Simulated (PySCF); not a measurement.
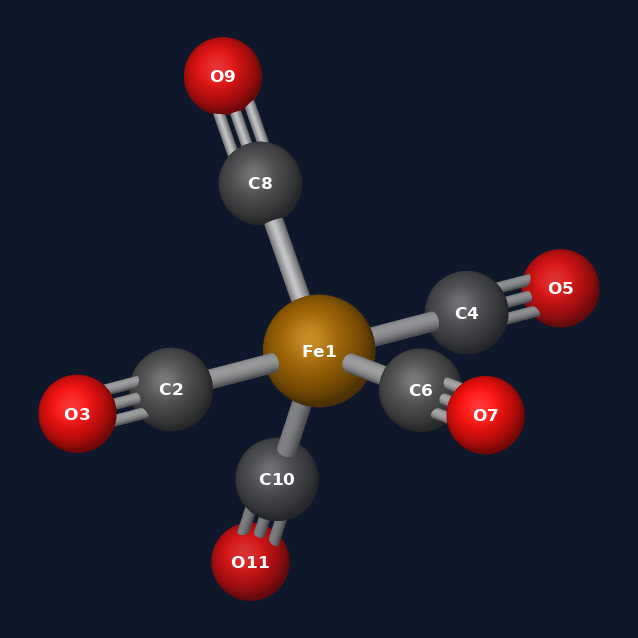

Charge 0, singlet. Computed geometry: PBE0-D3(BJ)/def2-SVP optimisation. No frequency run is at hand to confirm it as a minimum. Electric field gradients from the ground-state density, PBE0/pcSseg-1 (pcSseg-2 on Fe) (PySCF 2.14.0), non-relativistic apart from any core potentials.

Give the largest field-gradient component, the quadrupole coupling constant and the asymmetry for 17O at O3 (Q = −25.6 mb), 17O at O7 (Q = −25.6 mb), 17O at O9 (Q = −25.6 mb).

| atom | V_zz (a.u.) | e²qQ/h (MHz) | η |
| --- | --- | --- | --- |
| O3 | −0.230 | 1.38 | 0.03 |
| O7 | 0.303 | −1.82 | 0.56 |
| O9 | 0.305 | −1.83 | 0.55 |

Timing: the PySCF run behind this (11 atoms in its input) took 62 s on one thread (processor not recorded).
